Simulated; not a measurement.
# B$_{2}$SiH$_{5}$Br: geometry relaxation (part 2 of 2)

B$_{2}$SiH$_{5}$Br; RKS B3LYP-D4/def2-SVP. It belongs to a series of runs on one base structure; here: end point B relaxed.

Geometry of the input (Å):
```
B  -0.3295  1.0439  -1.1532
Si 0.5617  -0.3976  -0.3472
B  -0.0519  -0.5929  1.4782
Br 0.6488  -1.9248  2.6335
H  -1.0620  0.8959  -2.1258
H  -0.2811  2.1893  -0.7094
H  2.0382  -0.1281  -0.3708
H  0.3139  -1.6133  -1.0950
H  -0.9294  0.1796  1.9160
```

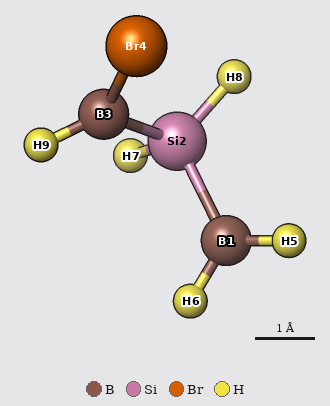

**Figure 1.** The geometry at step 21 of the log (ball-and-stick view, seen at an oblique angle; atoms are numbered from 1 in the order of the input).

### Trajectory as extended XYZ, continued
```
9
Properties=species:S:1:pos:R:3:forces:R:3 step=10 energy=-79346.95356
B    -0.4627    1.0522   -1.2709    0.0098  -0.0284   0.0102
Si    0.6477   -0.3687   -0.3747   -0.0263   0.0586   0.0452
B    -0.0126   -0.5613    1.5391    0.0409  -0.0256  -0.0574
Br    0.0264   -2.2634    2.4085   -0.0361   0.0211   0.0066
H    -1.3572    0.7988   -2.0394    0.0069  -0.0074  -0.0011
H    -0.2803    2.2106   -0.9837   -0.0059  -0.0106  -0.0015
H     2.0599    0.1166   -0.1990   -0.0061  -0.0117  -0.0231
H     0.6835   -1.6943   -1.0621    0.0110   0.0134  -0.0032
H    -0.3960    0.3616    2.2085    0.0059  -0.0094   0.0242
9
Properties=species:S:1:pos:R:3:forces:R:3 step=11 energy=-79346.96305
B    -0.4824    1.0227   -1.2542   -0.0268   0.0386  -0.0261
Si    0.6738   -0.3624   -0.3721    0.0572   0.0008  -0.0245
B     0.0194   -0.5534    1.5326   -0.0085   0.0057   0.0757
Br   -0.1683   -2.2638    2.3627   -0.0259   0.0019  -0.0079
H    -1.3548    0.7445   -2.0391    0.0031  -0.0049   0.0023
H    -0.3496    2.1824   -0.9469   -0.0088  -0.0071  -0.0034
H     2.0725    0.1671   -0.2131   -0.0160  -0.0049  -0.0195
H     0.7396   -1.6788   -1.0730    0.0113  -0.0056   0.0081
H    -0.2416    0.3937    2.2293    0.0145  -0.0245  -0.0049
9
Properties=species:S:1:pos:R:3:forces:R:3 step=12 energy=-79346.96513
B    -0.5018    0.9989   -1.2416   -0.0563   0.0446  -0.0354
Si    0.6994   -0.3556   -0.3695    0.1294  -0.0224  -0.0174
B     0.0554   -0.5465    1.5351   -0.1474  -0.1108   0.2815
Br   -0.3560   -2.2664    2.3100    0.0678   0.3561  -0.1400
H    -1.3558    0.6969   -2.0388    0.0161   0.0018   0.0134
H    -0.4130    2.1598   -0.9208   -0.0035  -0.0297  -0.0062
H     2.0838    0.2197   -0.2366   -0.0392  -0.0115  -0.0192
H     0.7955   -1.6719   -1.0675   -0.0045   0.0062  -0.0011
H    -0.0986    0.4173    2.2560    0.0377  -0.2344  -0.0756
9
Properties=species:S:1:pos:R:3:forces:R:3 step=13 energy=-79346.97029
B    -0.5005    1.0007   -1.2454   -0.0249   0.0134  -0.0193
Si    0.7000   -0.3537   -0.3676    0.0646   0.0101  -0.0135
B     0.0488   -0.5447    1.5387   -0.0427  -0.1111   0.1337
Br   -0.3435   -2.2593    2.3091    0.0165   0.1624  -0.0788
H    -1.3565    0.6985   -2.0393    0.0027  -0.0050   0.0036
H    -0.4067    2.1618   -0.9305   -0.0039  -0.0042   0.0001
H     2.0855    0.2182   -0.2437   -0.0274  -0.0076  -0.0042
H     0.7904   -1.6707   -1.0649   -0.0033   0.0006   0.0086
H    -0.1088    0.4013    2.2699    0.0186  -0.0586  -0.0304
9
Properties=species:S:1:pos:R:3:forces:R:3 step=14 energy=-79346.97702
B    -0.5159    0.9855   -1.2479   -0.0216  -0.0026   0.0195
Si    0.7181   -0.3376   -0.3588    0.0248   0.0008   0.0212
B     0.0781   -0.5487    1.5522   -0.0286   0.0266  -0.0061
Br   -0.4876   -2.2334    2.2520   -0.0086  -0.0051  -0.0146
H    -1.3568    0.6545   -2.0464    0.0087  -0.0117   0.0036
H    -0.4586    2.1512   -0.9412    0.0084  -0.0084   0.0020
H     2.0917    0.2609   -0.2530   -0.0063   0.0008  -0.0134
H     0.8213   -1.6562   -1.0509    0.0039   0.0003  -0.0079
H     0.0185    0.3760    2.3202    0.0194  -0.0007  -0.0042
9
Properties=species:S:1:pos:R:3:forces:R:3 step=15 energy=-79346.96969 accepted=F
B    -0.5467    0.9576   -1.2274    0.1240   0.0284  -0.1786
Si    0.7415   -0.3223   -0.3456   -0.0849   0.0286   0.0123
B     0.0836   -0.5413    1.5576    0.1687  -0.0095   0.2993
Br   -0.6657   -2.2033    2.1782    0.0533   0.3007  -0.0820
H    -1.3498    0.5933   -2.0524   -0.0279   0.0009   0.0945
H    -0.5108    2.1326   -0.9504   -0.0487  -0.0494   0.0536
H     2.0975    0.3185   -0.2697   -0.0320  -0.0041   0.0146
H     0.8679   -1.6359   -1.0443   -0.0062   0.0024   0.0069
H     0.1911    0.3529    2.3803   -0.1465  -0.2980  -0.2205
9
Properties=species:S:1:pos:R:3:forces:R:3 step=16 energy=-79346.98034
B    -0.5241    0.9705   -1.2371   -0.0128  -0.0006   0.0069
Si    0.7360   -0.3331   -0.3564    0.0191   0.0031   0.0068
B     0.0879   -0.5434    1.5509   -0.0093   0.0061  -0.0158
Br   -0.5734   -2.2089    2.2127   -0.0112   0.0051  -0.0070
H    -1.3643    0.6258   -2.0305    0.0027  -0.0092   0.0068
H    -0.4800    2.1370   -0.9320    0.0024  -0.0059   0.0021
H     2.1010    0.2850   -0.2664   -0.0007   0.0021  -0.0046
H     0.8492   -1.6509   -1.0488    0.0005   0.0003  -0.0018
H     0.0765    0.3699    2.3339    0.0091  -0.0009   0.0066
9
Properties=species:S:1:pos:R:3:forces:R:3 step=17 energy=-79346.98304
B    -0.5317    0.9561   -1.2268   -0.0022  -0.0040   0.0046
Si    0.7562   -0.3271   -0.3550    0.0042   0.0001  -0.0020
B     0.0981   -0.5387    1.5480   -0.0192  -0.0322   0.0097
Br   -0.6582   -2.1823    2.1726    0.0154   0.0682  -0.0243
H    -1.3750    0.5957   -2.0097    0.0009  -0.0067   0.0102
H    -0.4998    2.1240   -0.9258   -0.0018  -0.0035  -0.0004
H     2.1132    0.3085   -0.2783   -0.0014  -0.0008   0.0010
H     0.8757   -1.6453   -1.0458    0.0041   0.0029  -0.0009
H     0.1304    0.3610    2.3472    0.0000  -0.0240   0.0020
9
Properties=species:S:1:pos:R:3:forces:R:3 step=18 energy=-79346.98486
B    -0.5440    0.9354   -1.2120    0.0148  -0.0124  -0.0093
Si    0.7850   -0.3175   -0.3538   -0.0083   0.0109   0.0007
B     0.1148   -0.5318    1.5440   -0.0809  -0.1066   0.0856
Br   -0.7832   -2.1372    2.1082    0.1026   0.2172  -0.0595
H    -1.3954    0.5487   -1.9740    0.0057  -0.0018   0.0240
H    -0.5270    2.1073   -0.9251   -0.0061  -0.0096   0.0002
H     2.1311    0.3409   -0.2903   -0.0075  -0.0023   0.0012
H     0.9173   -1.6360   -1.0422    0.0008   0.0058   0.0003
H     0.2102    0.3423    2.3714   -0.0211  -0.1012  -0.0432
9
Properties=species:S:1:pos:R:3:forces:R:3 step=19 energy=-79346.98623
B    -0.5394    0.9320   -1.2171   -0.0575  -0.0291   0.0778
Si    0.7929   -0.3140   -0.3555    0.0065   0.0386  -0.0387
B     0.1120   -0.5276    1.5384   -0.0296  -0.0865   0.1026
Br   -0.8084   -2.1185    2.0929    0.0599   0.1454  -0.0532
H    -1.4066    0.5335   -1.9549    0.0292   0.0061  -0.0084
H    -0.5348    2.1029   -0.9257    0.0193  -0.0015  -0.0317
H     2.1379    0.3461   -0.2878   -0.0081  -0.0106   0.0063
H     0.9277   -1.6320   -1.0438    0.0033  -0.0015   0.0072
H     0.2275    0.3295    2.3798   -0.0230  -0.0609  -0.0618
9
Properties=species:S:1:pos:R:3:forces:R:3 step=20 energy=-79346.98870
B    -0.5454    0.9183   -1.1946   -0.0048  -0.0269   0.0097
Si    0.8156   -0.3121   -0.3593   -0.0136   0.0399  -0.0280
B     0.1131   -0.5182    1.5259    0.0296  -0.0588   0.0485
Br   -0.8550   -2.0846    2.0473    0.0011   0.0530  -0.0084
H    -1.4242    0.5073   -1.9110    0.0075   0.0038   0.0060
H    -0.5392    2.0920   -0.9163    0.0047   0.0043  -0.0145
H     2.1568    0.3540   -0.2964   -0.0082  -0.0042   0.0051
H     0.9502   -1.6334   -1.0423    0.0025   0.0098   0.0058
H     0.2369    0.3288    2.3730   -0.0188  -0.0209  -0.0242
9
Properties=species:S:1:pos:R:3:forces:R:3 step=21 energy=-79346.98836 accepted=F
B    -0.5545    0.8935   -1.1731   -0.0815  -0.0295   0.0190
Si    0.8529   -0.2990   -0.3626    0.0537  -0.0442   0.0124
B     0.1481   -0.5253    1.5187   -0.2178   0.0085  -0.0229
Br   -0.9845   -2.0062    1.9682    0.0914   0.0565  -0.0153
H    -1.4628    0.4491   -1.8354    0.0733   0.0229   0.0300
H    -0.5574    2.0729   -0.9204    0.0083   0.0052  -0.0300
H     2.1843    0.3841   -0.3054   -0.0058   0.0054  -0.0161
H     0.9990   -1.6199   -1.0437    0.0073   0.0097  -0.0134
H     0.2836    0.3028    2.3800    0.0710  -0.0345   0.0363
9
Properties=species:S:1:pos:R:3:forces:R:3 step=22 energy=-79346.99080
B    -0.5525    0.9063   -1.1851   -0.0115  -0.0070  -0.0213
Si    0.8317   -0.3031   -0.3591   -0.0038   0.0073  -0.0018
B     0.1257   -0.5223    1.5235   -0.0244  -0.0276   0.0472
Br   -0.9217   -2.0479    2.0133    0.0209   0.0417  -0.0202
H    -1.4423    0.4773   -1.8785    0.0212   0.0061   0.0261
H    -0.5462    2.0857   -0.9311   -0.0022  -0.0043  -0.0084
H     2.1672    0.3729   -0.2985   -0.0084   0.0006   0.0002
H     0.9744   -1.6223   -1.0438    0.0025   0.0032  -0.0012
H     0.2725    0.3055    2.3855    0.0056  -0.0201  -0.0206
9
Properties=species:S:1:pos:R:3:forces:R:3 step=23 energy=-79346.99214
B    -0.5579    0.8925   -1.1747   -0.0466  -0.0046  -0.0403
Si    0.8514   -0.2934   -0.3590   -0.0046  -0.0052   0.0032
B     0.1344   -0.5222    1.5184   -0.0528  -0.0293   0.0482
Br   -0.9947   -2.0041    1.9658    0.0462   0.0584  -0.0259
H    -1.4660    0.4401   -1.8316    0.0576   0.0226   0.0474
H    -0.5536    2.0778   -0.9476   -0.0043  -0.0160  -0.0120
H     2.1806    0.3930   -0.2996   -0.0060   0.0021  -0.0009
H     1.0021   -1.6116   -1.0439    0.0025  -0.0009  -0.0034
H     0.3125    0.2798    2.3986    0.0080  -0.0272  -0.0164
9
Properties=species:S:1:pos:R:3:forces:R:3 step=24 energy=-79346.99282
B    -0.5618    0.8838   -1.1696   -0.0708  -0.0076  -0.0483
Si    0.8628   -0.2859   -0.3578   -0.0037  -0.0019   0.0055
B     0.1404   -0.5224    1.5168   -0.0634  -0.0274   0.0534
Br   -1.0438   -1.9724    1.9307    0.0622   0.0716  -0.0228
H    -1.4818    0.4136   -1.7991    0.0810   0.0357   0.0574
H    -0.5588    2.0737   -0.9657   -0.0044  -0.0253  -0.0135
H     2.1876    0.4078   -0.2986   -0.0026   0.0015  -0.0030
H     1.0198   -1.6033   -1.0430    0.0013  -0.0035  -0.0029
H     0.3443    0.2571    2.4125    0.0005  -0.0432  -0.0258
9
Properties=species:S:1:pos:R:3:forces:R:3 step=25 energy=-79346.99359
B    -0.5652    0.8810   -1.1698   -0.0492  -0.0026  -0.0509
Si    0.8651   -0.2793   -0.3546   -0.0050   0.0094   0.0073
B     0.1427   -0.5234    1.5192   -0.0406  -0.0325   0.0513
Br   -1.0675   -1.9567    1.9125    0.0514   0.0645  -0.0161
H    -1.4886    0.3996   -1.7840    0.0609   0.0295   0.0486
H    -0.5602    2.0745   -0.9888   -0.0061  -0.0263  -0.0057
H     2.1879    0.4179   -0.2962   -0.0009   0.0002  -0.0034
H     1.0259   -1.5965   -1.0396   -0.0007  -0.0045  -0.0019
H     0.3685    0.2351    2.4277   -0.0099  -0.0377  -0.0292
9
Properties=species:S:1:pos:R:3:forces:R:3 step=26 energy=-79346.99247 accepted=F
B    -0.5629    0.8780   -1.1887   -0.1120  -0.0036   0.1498
Si    0.8687   -0.2617   -0.3461    0.0468   0.0228  -0.0455
B     0.1528   -0.5318    1.5278   -0.0488   0.0409   0.0574
Br   -1.1210   -1.9196    1.8731    0.0400   0.0363  -0.0009
H    -1.5068    0.3672   -1.7403    0.0442   0.0202  -0.0427
H    -0.5673    2.0765   -1.0423    0.0297  -0.0280  -0.0567
H     2.1883    0.4408   -0.2906    0.0111  -0.0097   0.0036
H     1.0375   -1.5788   -1.0306    0.0044  -0.0113   0.0009
H     0.4195    0.1815    2.4639   -0.0155  -0.0675  -0.0659
9
Properties=species:S:1:pos:R:3:forces:R:3 step=27 energy=-79346.99427
B    -0.5695    0.8804   -1.1720    0.0182   0.0214  -0.0420
Si    0.8645   -0.2704   -0.3495   -0.0010   0.0077   0.0162
B     0.1465   -0.5281    1.5248   -0.0066  -0.0008   0.0334
Br   -1.0857   -1.9437    1.8989    0.0130   0.0188  -0.0053
H    -1.4924    0.3879   -1.7717   -0.0040   0.0003   0.0191
H    -0.5603    2.0779   -1.0217   -0.0086  -0.0233   0.0096
H     2.1866    0.4281   -0.2938   -0.0018   0.0006  -0.0024
H     1.0277   -1.5877   -1.0347   -0.0024  -0.0025  -0.0035
H     0.3915    0.2077    2.4461   -0.0067  -0.0222  -0.0251
9
Properties=species:S:1:pos:R:3:forces:R:3 step=28 energy=-79346.99456
B    -0.5691    0.8783   -1.1772    0.0057   0.0181   0.0159
Si    0.8680   -0.2632   -0.3467   -0.0040   0.0105  -0.0111
B     0.1465   -0.5286    1.5257    0.0203  -0.0017   0.0338
Br   -1.1061   -1.9291    1.8840    0.0006   0.0116  -0.0053
H    -1.5005    0.3753   -1.7531   -0.0077  -0.0045  -0.0063
H    -0.5626    2.0772   -1.0406    0.0008  -0.0158  -0.0055
H     2.1894    0.4363   -0.2921   -0.0018  -0.0019   0.0039
H     1.0329   -1.5809   -1.0316    0.0006  -0.0033   0.0012
H     0.4102    0.1868    2.4578   -0.0145  -0.0130  -0.0266
9
Properties=species:S:1:pos:R:3:forces:R:3 step=29 energy=-79346.99462
B    -0.5710    0.8757   -1.1762   -0.0014   0.0189   0.0229
Si    0.8718   -0.2585   -0.3451    0.0090  -0.0042  -0.0025
B     0.1532   -0.5330    1.5276   -0.0162   0.0324   0.0221
Br   -1.1257   -1.9145    1.8687    0.0131   0.0082   0.0001
H    -1.5072    0.3644   -1.7374   -0.0027  -0.0018  -0.0066
H    -0.5641    2.0763   -1.0547    0.0017  -0.0197  -0.0069
H     2.1920    0.4430   -0.2912   -0.0008  -0.0009   0.0003
H     1.0386   -1.5760   -1.0303    0.0017  -0.0012  -0.0022
H     0.4213    0.1745    2.4648   -0.0044  -0.0317  -0.0271
9
Properties=species:S:1:pos:R:3:forces:R:3 step=30 energy=-79346.99469
B    -0.5711    0.8760   -1.1759    0.0056   0.0163   0.0139
Si    0.8712   -0.2591   -0.3453    0.0026   0.0008  -0.0036
B     0.1512   -0.5315    1.5270   -0.0001   0.0171   0.0203
Br   -1.1225   -1.9165    1.8710    0.0050   0.0059  -0.0009
H    -1.5062    0.3660   -1.7397   -0.0062  -0.0033  -0.0048
H    -0.5637    2.0763   -1.0533    0.0002  -0.0152  -0.0036
H     2.1917    0.4421   -0.2912   -0.0014  -0.0008   0.0011
H     1.0378   -1.5766   -1.0304    0.0010  -0.0011  -0.0006
H     0.4203    0.1753    2.4640   -0.0068  -0.0197  -0.0220
9
Properties=species:S:1:pos:R:3:forces:R:3 step=31 energy=-79346.99472
B    -0.5714    0.8755   -1.1752    0.0063   0.0105   0.0077
Si    0.8721   -0.2585   -0.3453   -0.0007   0.0015  -0.0036
B     0.1509   -0.5309    1.5266    0.0045   0.0080   0.0136
Br   -1.1246   -1.9144    1.8691    0.0014   0.0040  -0.0010
H    -1.5072    0.3646   -1.7372   -0.0045  -0.0025  -0.0022
H    -0.5638    2.0758   -1.0547   -0.0005  -0.0097  -0.0016
H     2.1923    0.4428   -0.2910   -0.0016  -0.0006   0.0011
H     1.0388   -1.5761   -1.0304    0.0007  -0.0004   0.0003
H     0.4216    0.1733    2.4644   -0.0057  -0.0107  -0.0143
```

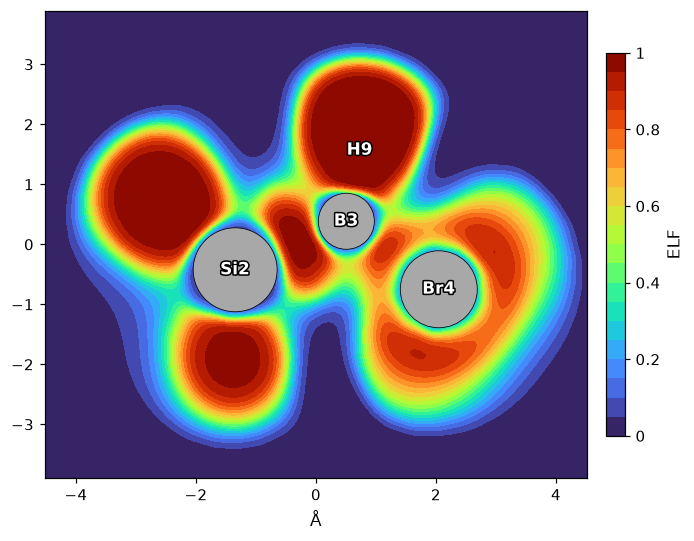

**Figure 2.** Electron localisation function on the plane of atoms Br4, B3 and H9. Grey discs, where drawn, cover atomic cores. The section cuts through Si, B, Br and H sites. B–Br (1.91 Å): the ELF peaks at about 0.90 between the atoms (a polar covalent bond). Si–B (2.02 Å): the ELF peaks at about 1 between the atoms, as expected for localised, shared-pair bonding. B–H (1.20 Å): the ELF climbs to about 1 towards the hydrogen, as it does in any bond to H (a covalent bond by its length).

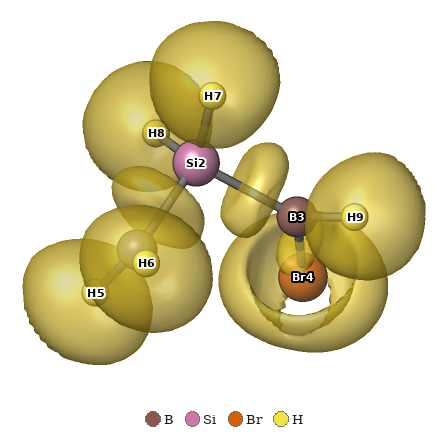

**Figure 3.** Isosurface of the ELF at 0.8 (yellow), seen at a tilt. Only the valence region is drawn (cores and ρ < 0.01 e/Å³ removed). Values along some short contacts: B–Br (1.91 Å): the ELF peaks at about 0.90 between the atoms (a polar covalent bond). Si–B (2.01 Å): the ELF peaks at about 1 between the atoms (a covalent bond).

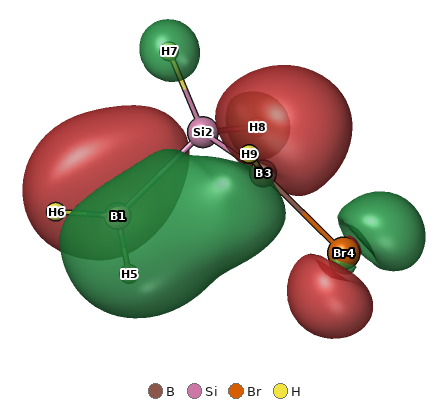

**Figure 4.** One frontier orbital at ±0.08 Å⁻³ᐟ² (green and red are the two phases), seen at a tilt. The LUMO, at −3.07 eV. By Hirshfeld shares it lies mainly on B1 (35 %), B3 (25 %), Si2 (15 %) and Br4 (10 %).

Time and hardware: the B3LYP-D4/def2-SVP relaxation behind this (9 atoms in its input) needed 68 s (wall time) on 2 threads of AMD EPYC 7B13 (Zen 3), with a peak memory of 0.25 GiB. The command was `dft run input.yaml --threads 2 --pin off --max-ram 3072MiB --backend cpu --events-out ev --progress --plain --runs-dir out`. The host was shared with other jobs. The program was a development build.
